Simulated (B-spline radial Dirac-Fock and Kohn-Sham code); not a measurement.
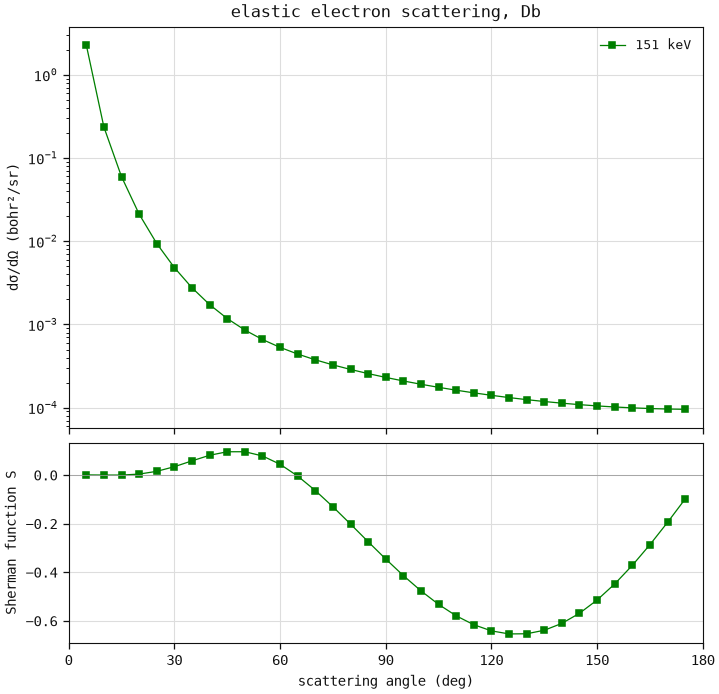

Differential cross section for elastic electron scattering and the Sherman function against angle at 151 keV, computed at the marked angles. System: neutral Db. Level of theory: Dirac partial waves in the static Dirac–Fock field with Furness–McCarthy exchange, no polarisation or absorption; calculated with a B-spline radial code.

> By what factor does the cross section at 151 keV drop from 5° to 175°?

From 2.29 to 9.6 × 10⁻⁵ bohr²/sr, a factor of 24000.

> What does this calculation give for the integrated and first transport cross sections at 151 keV, and for the share scattered backwards?

0.885 and 0.00465 bohr²; 0.11 % goes into the backward hemisphere.

> How polarised can the scattered electrons become at 151 keV?

The Sherman function reaches −0.65 near 125° on this grid.

> Where are the minima at 151 keV?

There is no marked minimum on this grid.
